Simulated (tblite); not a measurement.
## Geometry relaxation, with input and output: C₆H₁₀O₂Si (part 1 of 2)

- system: C₆H₁₀O₂Si, SMILES COc1ccc([SiH2]C)o1
- method: GFN2-xTB geometry optimisation, gas phase (tblite 0.8.0)

It belongs to a series of runs on one base structure; here: H on C replaced by OCH3.

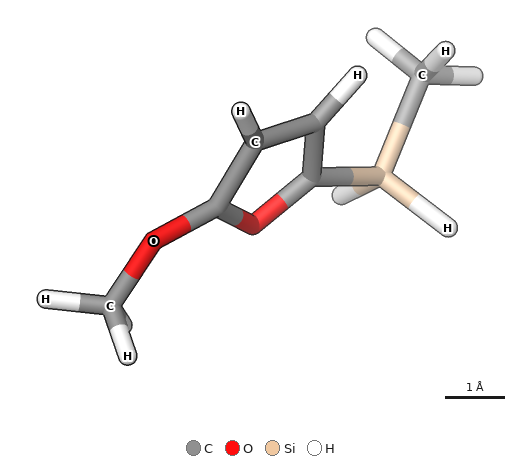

*The starting structure (stick view, seen at a tilt).*

Bond lengths as drawn: C–C 1.37 to 1.40 Å, C–H 1.07 to 1.13 Å, C–O 1.32 to 1.40 Å, C–Si 1.84 to 1.88 Å and H–Si 1.46 to 1.48 Å.

**The input**
```
{"job": {"kind": "relax", "xc": "GFN2-xTB", "basis": "xTB"}, "charge": 0, "multiplicity": 1}
C      3.811800    -0.033200    -0.657800
O      2.911700    -0.728300     0.151100
C      1.581100    -0.515900     0.307500
C      0.771000    -1.270500     1.145900
C     -0.515400    -0.805700     1.074500
C     -0.456000     0.247900     0.150900
Si    -1.946400     1.222000    -0.309300
C     -3.507500     0.207300    -0.045600
O      0.790100     0.378500    -0.263500
H      4.555600    -0.704000    -1.142400
H      3.343700     0.648600    -1.388000
H      4.428600     0.606100     0.027200
H      1.103900    -2.097600     1.781800
H     -1.397500    -1.148100     1.576000
H     -1.942000     1.555000    -1.733500
H     -2.069800     2.409800     0.557000
H     -3.541100    -0.573700    -0.808500
H     -4.411400     0.847100    -0.086000
H     -3.520300    -0.236200     0.995100
```

The first line tells a small driver script what to run in tblite; the rest is the geometry in Å.

Hardware: 1 CPU thread, shared host.

Run as:
```bash
OMP_NUM_THREADS=1 python <driver script> task.json out
```

**Output**
```
step      E/eV     max force
  0    -755.54540    2.849
  1    -755.80503    1.102
  2    -755.85074    0.636
  3    -755.89300    0.432
  4    -755.92773    0.409
  5    -755.94419    0.377
  6    -755.95574    0.280
  7    -755.96555    0.278
  8    -755.97584    0.248
  9    -755.98736    0.322
 10    -755.99966    0.276
 11    -756.01077    0.301
 12    -756.01980    0.283
 13    -756.02847    0.306
 14    -756.03941    0.339
 15    -756.05229    0.276
 16    -756.06489    0.276
 17    -756.07661    0.227
 18    -756.08831    0.279
 19    -756.10093    0.291
 20    -756.11456    0.310
 21    -756.12731    0.386
 22    -756.13781    0.295
 23    -756.14586    0.220
 24    -756.15135    0.158
 25    -756.15476    0.117
 26    -756.15701    0.115
 27    -756.15885    0.099
 28    -756.16064    0.103
 29    -756.16236    0.100
 30    -756.16407    0.105
 31    -756.16597    0.115
 32    -756.16830    0.123
 33    -756.17098    0.111
 34    -756.17333    0.101
 35    -756.17488    0.084
 36    -756.17600    0.086
 37    -756.17724    0.093
 38    -756.17908    0.117
 39    -756.18183    0.130
 40    -756.18534    0.134
 41    -756.18864    0.128
 42    -756.19112    0.108
 43    -756.19260    0.082
 44    -756.19385    0.074
 45    -756.19483    0.072
 46    -756.19591    0.069
 47    -756.19715    0.093
 48    -756.19867    0.102
 49    -756.20011    0.079
 50    -756.20122    0.070
 51    -756.20199    0.060
 52    -756.20268    0.084
 53    -756.20340    0.069
 54    -756.20432    0.070
 55    -756.20517    0.067
 56    -756.20594    0.068
 57    -756.20700    0.071
 58    -756.20812    0.079
 59    -756.20921    0.074
 60    -756.21013    0.077
 61    -756.21108    0.079
 62    -756.21224    0.098
 63    -756.21377    0.135
 64    -756.21555    0.125
 65    -756.21698    0.102
 66    -756.21618    0.203
 67    -756.21866    0.070
 68    -756.21929    0.066
 69    -756.22083    0.062
 70    -756.22169    0.083
 71    -756.22298    0.081
 72    -756.22411    0.073
 73    -756.22446    0.132
 74    -756.22550    0.052
 75    -756.22582    0.037
 76    -756.22631    0.032
 77    -756.22651    0.032
 78    -756.22691    0.039
 79    -756.22709    0.034
 80    -756.22727    0.027
 81    -756.22746    0.032
 82    -756.22767    0.031
 83    -756.22783    0.039
 84    -756.22798    0.040
 85    -756.22819    0.036
 86    -756.22849    0.043
 87    -756.22884    0.049
 88    -756.22916    0.045
 89    -756.22946    0.036
 90    -756.22978    0.037
 91    -756.23010    0.038
 92    -756.23041    0.034
 93    -756.23068    0.030
 94    -756.23094    0.030
 95    -756.23116    0.031
 96    -756.23127    0.038
 97    -756.23137    0.020
 98    -756.23146    0.019
 99    -756.23160    0.020
100    -756.23168    0.020
101    -756.23174    0.019
102    -756.23178    0.019
103    -756.23182    0.018
104    -756.23186    0.017
105    -756.23189    0.011
106    -756.23192    0.010
```

**Trajectory as extended XYZ (Å, eV, eV/Å), 25 of the 107 frames kept, from step=0 to step=106**
```
19
Properties=species:S:1:pos:R:3:forces:R:3 step=0 energy=-755.54540
C     3.8118   -0.0332   -0.6578    0.7730   1.3850   0.1460
O     2.9117   -0.7283    0.1511   -0.6350  -0.7030   0.1590
C     1.5811   -0.5159    0.3075   -0.3980  -0.9350   0.8280
C     0.7710   -1.2705    1.1459    1.8720  -1.7040   1.1070
C    -0.5154   -0.8057    1.0745   -0.5090   1.2640  -1.0330
C    -0.4560    0.2479    0.1509   -1.3810  -1.4130   1.4900
Si   -1.9464    1.2220   -0.3093   -0.2800   0.9060  -0.2940
C    -3.5075    0.2073   -0.0456   -0.5050  -0.2060   1.1920
O     0.7901    0.3785   -0.2635    1.6850   1.5250  -1.7180
H     4.5556   -0.7040   -1.1424   -0.9130   0.0410   0.1740
H     3.3437    0.6486   -1.3880    0.0350  -0.4620   0.1190
H     4.4286    0.6061    0.0272   -0.3260  -0.1570  -0.3860
H     1.1039   -2.0976    1.7818   -0.0300   0.5160  -0.4630
H    -1.3975   -1.1481    1.5760    0.1760  -0.0460   0.0020
H    -1.9420    1.5550   -1.7335    0.1410   0.1730  -0.1030
H    -2.0698    2.4098    0.5570    0.1100   0.0490  -0.1160
H    -3.5411   -0.5737   -0.8085   -0.3500   0.0660   0.4300
H    -4.4114    0.8471   -0.0860    0.5510  -0.5150  -0.2430
H    -3.5203   -0.2362    0.9951   -0.0170   0.2180  -1.2910
19
Properties=species:S:1:pos:R:3:forces:R:3 step=4 energy=-755.92773
C     3.8075    0.0078   -0.6331   -0.2630  -0.0780   0.0550
O     2.8960   -0.7663    0.1400   -0.0430  -0.0110  -0.0680
C     1.5773   -0.5383    0.3249    0.1900  -0.0140   0.0130
C     0.8106   -1.3000    1.1700    0.1360  -0.2170   0.1510
C    -0.4946   -0.8014    1.0589   -0.1090   0.2710  -0.2050
C    -0.4712    0.2353    0.1605    0.0430  -0.1530   0.1090
Si   -1.9670    1.2647   -0.3241    0.3870  -0.1300  -0.0150
C    -3.5083    0.2114   -0.0243    0.0910   0.0970  -0.0590
O     0.8286    0.3976   -0.2904   -0.0140  -0.1030   0.0680
H     4.4767   -0.7005   -1.1270   -0.1220  -0.0800   0.0030
H     3.3329    0.6267   -1.3893   -0.2310   0.0700   0.0210
H     4.4206    0.6242    0.0271   -0.1330   0.1470   0.1010
H     1.1320   -2.1156    1.7884    0.1100   0.1060  -0.1170
H    -1.3718   -1.1474    1.5694    0.1150  -0.0440   0.0020
H    -1.9274    1.5762   -1.7512    0.0770   0.1670  -0.0740
H    -2.0590    2.4314    0.5523    0.0540   0.2150  -0.0280
H    -3.5740   -0.5693   -0.7645   -0.0800  -0.2590  -0.1360
H    -4.3952    0.8192   -0.1056   -0.2400   0.1260  -0.0540
H    -3.5237   -0.2466    0.9504    0.0300  -0.1090   0.2330
19
Properties=species:S:1:pos:R:3:forces:R:3 step=9 energy=-755.98736
C     3.7639    0.0164   -0.6283   -0.0710  -0.0260  -0.0080
O     2.8896   -0.7943    0.1326    0.0740  -0.0540   0.0500
C     1.5895   -0.5526    0.3419    0.0220  -0.0010  -0.0760
C     0.8239   -1.3127    1.1810    0.0280  -0.0140   0.0310
C    -0.4791   -0.8056    1.0582    0.0140  -0.0620   0.0510
C    -0.4466    0.2229    0.1605   -0.0680   0.0420  -0.0160
Si   -1.9251    1.2643   -0.3333   -0.3210  -0.0140  -0.0170
C    -3.5061    0.2112   -0.0328    0.1130   0.0350  -0.0380
O     0.8530    0.3796   -0.2850   -0.0470   0.0150   0.0250
H     4.4226   -0.7029   -1.1209    0.0640   0.1920  -0.0780
H     3.2601    0.6343   -1.3719   -0.1350  -0.0500   0.0480
H     4.3575    0.6530    0.0388   -0.1090  -0.0050  -0.0440
H     1.1768   -2.1188    1.7809    0.0260  -0.1110   0.1030
H    -1.3454   -1.1606    1.5716   -0.0810  -0.0350   0.0440
H    -1.8939    1.6276   -1.7609    0.0960   0.0170   0.1200
H    -2.0314    2.4726    0.5211    0.0940  -0.1360  -0.1610
H    -3.5964   -0.5994   -0.7585    0.0630   0.1440   0.0900
H    -4.4078    0.8222   -0.1195    0.2250  -0.0880   0.0190
H    -3.5150   -0.2478    0.9570    0.0120   0.1490  -0.1420
19
Properties=species:S:1:pos:R:3:forces:R:3 step=13 energy=-756.02847
C     3.7143    0.0195   -0.6341    0.0070   0.0810   0.0470
O     2.8943   -0.8262    0.1403   -0.0880   0.0030  -0.0690
C     1.5964   -0.5726    0.3490   -0.0890  -0.0730   0.0480
C     0.8359   -1.3273    1.1961   -0.0500  -0.0570   0.0360
C    -0.4703   -0.8209    1.0709   -0.0440  -0.0390   0.0350
C    -0.4419    0.2088    0.1686   -0.0230  -0.0900   0.0760
Si   -1.9234    1.2507   -0.3453    0.3030   0.0210  -0.0380
C    -3.4861    0.2135   -0.0474   -0.0150   0.0200   0.0430
O     0.8618    0.3653   -0.2751   -0.0800  -0.0760   0.0320
H     4.4063   -0.6551   -1.1424    0.0010   0.2040  -0.1120
H     3.1543    0.6304   -1.3424   -0.0600  -0.1260  -0.0570
H     4.2698    0.6775    0.0375    0.0970   0.1090  -0.0070
H     1.2130   -2.1334    1.7899   -0.1240   0.0080   0.0380
H    -1.3400   -1.1807    1.5837    0.0300   0.0200  -0.0120
H    -1.8406    1.6759   -1.7426    0.0490  -0.0740  -0.1280
H    -1.9854    2.4789    0.4571    0.0030   0.0300   0.1050
H    -3.5911   -0.6040   -0.7521    0.0810  -0.0320  -0.0570
H    -4.3788    0.8213   -0.1275   -0.0560   0.1270  -0.0860
H    -3.4983   -0.2125    0.9482    0.0590  -0.0550   0.1030
19
Properties=species:S:1:pos:R:3:forces:R:3 step=18 energy=-756.08831
C     3.6363    0.0615   -0.6359   -0.1130   0.0210  -0.0940
O     2.8845   -0.8695    0.1212    0.1720   0.0390  -0.0060
C     1.5866   -0.6312    0.3718    0.1390  -0.0560  -0.0010
C     0.8308   -1.3745    1.2318    0.0270  -0.0480  -0.0020
C    -0.4743   -0.8673    1.1108   -0.0240   0.0890  -0.0820
C    -0.4414    0.1567    0.2035   -0.0190   0.0020  -0.0410
Si   -1.8508    1.2464   -0.3750   -0.1870   0.0570   0.0380
C    -3.4454    0.2359   -0.0580    0.1380   0.0990  -0.0760
O     0.8517    0.3055   -0.2493    0.0430  -0.0890   0.0030
H     4.3781   -0.4919   -1.2145   -0.0710  -0.1190   0.0970
H     2.9749    0.5838   -1.3229    0.0500   0.2680  -0.0600
H     4.1652    0.7578    0.0253   -0.1930   0.0340  -0.0500
H     1.2074   -2.1687    1.8356   -0.0760  -0.1040   0.0910
H    -1.3473   -1.2143    1.6165   -0.0750  -0.0610   0.1120
H    -1.7321    1.6995   -1.7699    0.0510  -0.2170   0.0070
H    -1.9097    2.4908    0.4097    0.0320  -0.0190   0.1020
H    -3.5418   -0.6015   -0.7481    0.0380   0.0870   0.0680
H    -4.3307    0.8591   -0.1734    0.1060  -0.0600   0.0150
H    -3.4517   -0.1689    0.9534   -0.0380   0.0780  -0.1220
19
Properties=species:S:1:pos:R:3:forces:R:3 step=22 energy=-756.13781
C     3.5602    0.1090   -0.6653   -0.0300  -0.0170   0.0590
O     2.9021   -0.8856    0.1028   -0.1940   0.0570   0.0480
C     1.6001   -0.6956    0.3957   -0.1820  -0.0130  -0.0430
C     0.8247   -1.4234    1.2575    0.0010   0.0090   0.0190
C    -0.4854   -0.8997    1.1371    0.1600  -0.0090  -0.0550
C    -0.4365    0.1160    0.2170   -0.0100  -0.0500   0.0490
Si   -1.8059    1.2614   -0.3851    0.1990  -0.0620   0.0470
C    -3.3957    0.2713   -0.0771   -0.0440  -0.0170   0.0060
O     0.8602    0.2352   -0.2336   -0.0760   0.0590   0.0060
H     4.3333   -0.3977   -1.2440   -0.0770  -0.0210   0.0060
H     2.8597    0.6174   -1.3291    0.0710   0.0080  -0.0280
H     4.0389    0.8333    0.0010   -0.0750   0.0570  -0.0140
H     1.1672   -2.2148    1.8898   -0.0300  -0.0330  -0.0100
H    -1.3592   -1.2488    1.6641    0.2390   0.1170  -0.1270
H    -1.6379    1.6472   -1.8003    0.0110  -0.1310   0.1480
H    -1.8472    2.5005    0.4166    0.0460  -0.0660  -0.0320
H    -3.4879   -0.5831   -0.7387    0.0390  -0.0060  -0.1050
H    -4.2782    0.8854   -0.2108   -0.0510   0.0520  -0.0340
H    -3.4223   -0.1190    0.9351    0.0000   0.0640   0.0610
19
Properties=species:S:1:pos:R:3:forces:R:3 step=26 energy=-756.15701
C     3.5217    0.1265   -0.6694   -0.0110   0.0240   0.0110
O     2.8876   -0.8829    0.1004    0.0650   0.0180  -0.0340
C     1.5882   -0.7181    0.3960    0.0610   0.0550  -0.0160
C     0.8274   -1.4446    1.2692    0.0320   0.0010  -0.0470
C    -0.4730   -0.9154    1.1440   -0.0320   0.0140   0.0150
C    -0.4331    0.0967    0.2265    0.0050   0.0070   0.0260
Si   -1.7729    1.2542   -0.3781   -0.0940  -0.0410   0.0300
C    -3.3801    0.2849   -0.0856   -0.0170   0.0110   0.0050
O     0.8555    0.2158   -0.2287   -0.0010   0.0200  -0.0170
H     4.3019   -0.3638   -1.2520   -0.0350  -0.0090   0.0450
H     2.8209    0.6302   -1.3359   -0.0190  -0.0700  -0.0400
H     3.9748    0.8711   -0.0089    0.0030   0.0070   0.0390
H     1.1498   -2.2388    1.9081    0.0550  -0.0070  -0.0570
H    -1.3391   -1.2499    1.6715   -0.0900  -0.0270   0.0670
H    -1.5948    1.6069   -1.7921    0.0410  -0.0540   0.0180
H    -1.8116    2.4950    0.4130    0.0600  -0.0030  -0.0030
H    -3.4605   -0.5731   -0.7479    0.0010   0.0360   0.0050
H    -4.2605    0.9022   -0.2319    0.0140   0.0140  -0.0450
H    -3.4119   -0.0877    0.9340   -0.0410   0.0040  -0.0010
19
Properties=species:S:1:pos:R:3:forces:R:3 step=31 energy=-756.16597
C     3.4920    0.1472   -0.6716    0.0330  -0.0260  -0.0260
O     2.8906   -0.8813    0.0933   -0.0920   0.0110   0.0430
C     1.5915   -0.7245    0.3967   -0.0810  -0.0220   0.0130
C     0.8341   -1.4582    1.2664   -0.0370   0.0060   0.0250
C    -0.4716   -0.9289    1.1589    0.0400  -0.0560   0.0340
C    -0.4342    0.0844    0.2445    0.0220  -0.0040   0.0110
Si   -1.7631    1.2429   -0.3694    0.0600   0.0470   0.0100
C    -3.3774    0.2975   -0.0894   -0.0360   0.0010   0.0000
O     0.8492    0.2070   -0.2225    0.0210   0.0190   0.0300
H     4.2783   -0.3330   -1.2489    0.1110   0.0300  -0.0080
H     2.7748    0.6126   -1.3494    0.0290   0.0130   0.0140
H     3.9223    0.9031   -0.0060   -0.0370   0.0030  -0.0660
H     1.1656   -2.2558    1.8959    0.0450  -0.0180  -0.0320
H    -1.3404   -1.2587    1.6933    0.0570  -0.0120  -0.0020
H    -1.5455    1.5670   -1.7805    0.0110  -0.0170  -0.0650
H    -1.7613    2.4924    0.4029    0.0100   0.0400   0.0270
H    -3.4446   -0.5606   -0.7513   -0.0370  -0.0220   0.0220
H    -4.2466    0.9213   -0.2638   -0.0320   0.0110  -0.0050
H    -3.4236   -0.0650    0.9335   -0.0870  -0.0040  -0.0270
19
Properties=species:S:1:pos:R:3:forces:R:3 step=35 energy=-756.17488
C     3.4807    0.1540   -0.6789   -0.0040  -0.0210   0.0100
O     2.8835   -0.8718    0.0961    0.0370  -0.0140  -0.0470
C     1.5834   -0.7254    0.3962    0.0450   0.0260  -0.0070
C     0.8373   -1.4691    1.2649    0.0610  -0.0320  -0.0040
C    -0.4682   -0.9425    1.1739    0.0110  -0.0130   0.0140
C    -0.4395    0.0784    0.2680    0.0150   0.0050   0.0350
Si   -1.7536    1.2437   -0.3570   -0.0400  -0.0430   0.0030
C    -3.3870    0.3138   -0.0932   -0.0190   0.0070  -0.0210
O     0.8396    0.2114   -0.2065    0.0060   0.0190   0.0000
H     4.2933   -0.3124   -1.2353   -0.0030   0.0240   0.0380
H     2.7616    0.5976   -1.3699    0.0540  -0.0150  -0.0160
H     3.8799    0.9291   -0.0176   -0.0080   0.0290  -0.0450
H     1.1988   -2.2753    1.8639   -0.0290  -0.0560   0.0550
H    -1.3304   -1.2695    1.7156   -0.0180  -0.0580   0.0280
H    -1.5060    1.5097   -1.7794   -0.0300   0.0380   0.0090
H    -1.7147    2.4983    0.4091   -0.0370   0.0200  -0.0330
H    -3.4463   -0.5513   -0.7480   -0.0180   0.0090  -0.0130
H    -4.2482    0.9412   -0.2960   -0.0080   0.0170  -0.0070
H    -3.4741   -0.0508    0.9263   -0.0140   0.0580   0.0010
19
Properties=species:S:1:pos:R:3:forces:R:3 step=40 energy=-756.18534
C     3.4663    0.1649   -0.6892    0.0460   0.1130  -0.0560
O     2.8906   -0.8734    0.0763   -0.0620   0.0390   0.0520
C     1.5943   -0.7309    0.4028   -0.0510  -0.0870   0.0480
C     0.8627   -1.4988    1.2663   -0.1040   0.0350   0.0230
C    -0.4506   -0.9731    1.2037    0.0240  -0.0270   0.0080
C    -0.4395    0.0677    0.3188    0.0390  -0.0260  -0.0240
Si   -1.7485    1.2282   -0.3428    0.0610   0.0190   0.0250
C    -3.4081    0.3385   -0.1083   -0.0060   0.0220   0.0330
O     0.8342    0.2135   -0.1729    0.0610  -0.0580   0.0760
H     4.3161   -0.2699   -1.2072    0.0690  -0.0460  -0.0350
H     2.7571    0.5706   -1.4089   -0.0450  -0.0320  -0.1180
H     3.8127    0.9824   -0.0506   -0.0180  -0.0130   0.1050
H     1.2177   -2.3216    1.8543   -0.0120   0.0860  -0.0670
H    -1.3091   -1.3162    1.7497    0.1020  -0.0140  -0.0370
H    -1.4741    1.4720   -1.7671   -0.0330   0.0060   0.0380
H    -1.6826    2.5095    0.3838   -0.0670  -0.0550  -0.0330
H    -3.4605   -0.5374   -0.7508   -0.0480   0.0260   0.0430
H    -4.2524    0.9784   -0.3435    0.0260   0.0170  -0.0560
H    -3.5360    0.0048    0.9181    0.0180  -0.0050  -0.0240
19
Properties=species:S:1:pos:R:3:forces:R:3 step=44 energy=-756.19385
C     3.4698    0.1793   -0.7034   -0.0430  -0.0560   0.0220
O     2.8934   -0.8614    0.0686    0.0390   0.0020   0.0230
C     1.5997   -0.7357    0.4097    0.0250   0.0440  -0.0160
C     0.8729   -1.5138    1.2665    0.0460  -0.0080  -0.0030
C    -0.4376   -0.9917    1.2207   -0.0240   0.0170  -0.0320
C    -0.4353    0.0624    0.3515   -0.0060   0.0010  -0.0270
Si   -1.7456    1.2148   -0.3246    0.0020  -0.0200  -0.0130
C    -3.4291    0.3604   -0.1146    0.0310   0.0040  -0.0020
O     0.8372    0.2176   -0.1406   -0.0110   0.0340  -0.0440
H     4.3472   -0.2581   -1.1791   -0.0180   0.0420   0.0220
H     2.7745    0.5450   -1.4617    0.0220  -0.0240  -0.0070
H     3.7741    1.0117   -0.0602   -0.0420  -0.0210  -0.0150
H     1.2319   -2.3443    1.8334    0.0300  -0.0320   0.0270
H    -1.2817   -1.3539    1.7697   -0.0370  -0.0160   0.0050
H    -1.4692    1.4397   -1.7498   -0.0030   0.0020  -0.0090
H    -1.6807    2.5097    0.3680   -0.0540  -0.0010   0.0340
H    -3.4861   -0.5220   -0.7463   -0.0180  -0.0120   0.0230
H    -4.2565    1.0087   -0.3856    0.0570   0.0450  -0.0160
H    -3.5887    0.0411    0.9103    0.0030  -0.0010   0.0270
19
Properties=species:S:1:pos:R:3:forces:R:3 step=49 energy=-756.20011
C     3.4362    0.1910   -0.7135    0.0530   0.0440  -0.0020
O     2.9028   -0.8594    0.0703   -0.0400  -0.0010  -0.0200
C     1.6100   -0.7464    0.4204   -0.0220  -0.0310   0.0130
C     0.8917   -1.5382    1.2730   -0.0450   0.0220  -0.0120
C    -0.4252   -1.0215    1.2345    0.0340  -0.0310   0.0150
C    -0.4306    0.0408    0.3746    0.0260  -0.0110  -0.0090
Si   -1.7245    1.2001   -0.3184   -0.0160  -0.0010   0.0120
C    -3.4252    0.3847   -0.1219   -0.0230  -0.0170   0.0040
O     0.8399    0.2079   -0.1198    0.0220  -0.0440   0.0140
H     4.3505   -0.1959   -1.1587    0.0180  -0.0250   0.0230
H     2.7477    0.5050   -1.5022   -0.0070  -0.0550   0.0390
H     3.6743    1.0503   -0.0795   -0.0300   0.0420  -0.0250
H     1.2546   -2.3767    1.8316    0.0000   0.0700  -0.0360
H    -1.2630   -1.3964    1.7892    0.0100   0.0280  -0.0560
H    -1.4324    1.4131   -1.7416    0.0120  -0.0030  -0.0240
H    -1.6800    2.5067    0.3559   -0.0070  -0.0220   0.0410
H    -3.5023   -0.5122   -0.7303    0.0060  -0.0010   0.0040
H    -4.2142    1.0612   -0.4386    0.0170  -0.0250   0.0520
H    -3.6199    0.0949    0.9074   -0.0090   0.0610  -0.0330
```

The GFN2-xTB geometry optimisation behind this (19 atoms in its input) took 1.4 s of wall time on one thread of Arm Neoverse N1, with a peak memory of 0.18 GiB. The machine was shared with other jobs.
